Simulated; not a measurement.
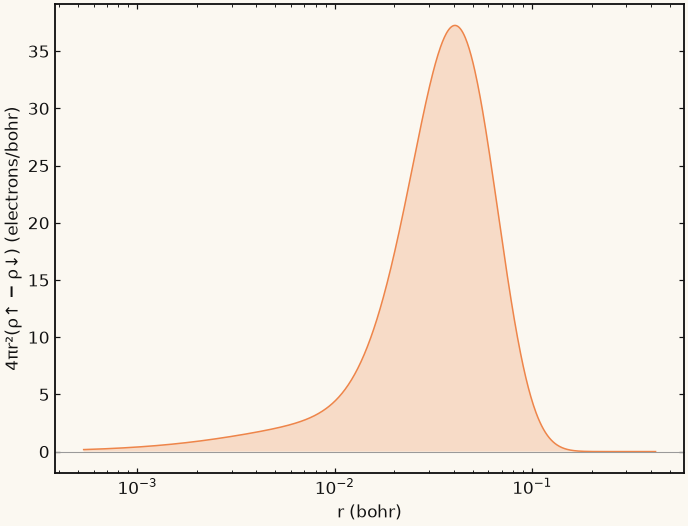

The plutonium ion Pu⁸⁶⁺; electrons: [He] 2s1.75 2p4.25 (2s: 1 up, 0.75 down, 2p: 3 up, 1.25 down). The calculation used the in-house radial solver at this level: scalar-relativistic Kohn-Sham, TASK exchange with Perdew-Wang LDA correlation, spin-polarised, spherical densities, finite nucleus.

The plot shows the radial spin density.

Describe it and give its main numbers.

Answer. The curve integrates to 2 unpaired electrons, held by 2s (+0.25) and 2p (+1.75). Its largest value, 37.3 electrons/bohr, lies near r = 0.041 bohr. Regions of the opposite sign are negligible.

Timing: the run behind this needed 0.09 s (wall time) on one thread (processor not recorded).
